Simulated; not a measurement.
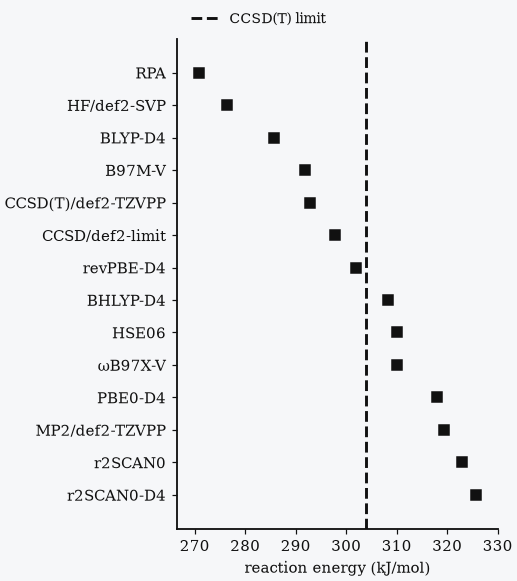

Electronic reaction energy of BSiH₅TeO₂ (OB(O)[Te][SiH3]) → BH₃TeO₂ (OB(O)[TeH]) + SiH₂ ([SiH2]) [singlet] (SMILES in brackets) at several levels (functionals in def2-TZVPP unless a basis is named), isolated molecules at PBE0-D4 triple-zeta geometries, minima by their frequencies, no zero-point or thermal terms. The line is frozen-core CCSD(T) at the basis limit (MP2 extrapolated from triple and quadruple zeta, plus CCSD(T) less MP2 in a smaller set). RPA holds a correlation term that converges slowly with the basis, so part of the distance to the limit is basis error. No dispersion term is added to HSE06 and r2SCAN0. The distance of HF/def2-SVP, CCSD(T)/def2-TZVPP and MP2/def2-TZVPP to the limit includes basis error. Core potentials past Kr. The limit lies 11.0 kJ/mol from CCSD(T)/def2-TZVPP, so the line itself is uncertain by a part of that.

### Which level comes closest to the line (CCSD(T) limit), and which misses most?

Closest revPBE-D4 (301.8 kJ/mol), against 303.9 kJ/mol; farthest RPA (270.8 kJ/mol).

### Give the values.

| level | kJ/mol | less CCSD(T) limit |
| --- | --- | --- |
| RPA | 270.8 | −33.1 |
| HF/def2-SVP | 276.4 | −27.6 |
| BLYP-D4 | 285.7 | −18.2 |
| B97M-V | 291.9 | −12.0 |
| CCSD(T)/def2-TZVPP | 292.9 | −11.0 |
| CCSD/def2-limit | 297.8 | −6.2 |
| revPBE-D4 | 301.8 | −2.1 |
| BHLYP-D4 | 308.3 | 4.4 |
| HSE06 | 310.0 | 6.0 |
| ωB97X-V | 310.0 | 6.1 |
| PBE0-D4 | 317.9 | 14.0 |
| MP2/def2-TZVPP | 319.4 | 15.5 |
| r2SCAN0 | 322.8 | 18.9 |
| r2SCAN0-D4 | 325.7 | 21.8 |
| CCSD(T) limit | 303.9 | 0.0 |

Known limits of this run: outer-core shells are correlated without core-valence functions, which makes the correlated values less sure; spin-orbit coupling is left out, and with Te it can shift these values; one conformer of each flexible molecule.
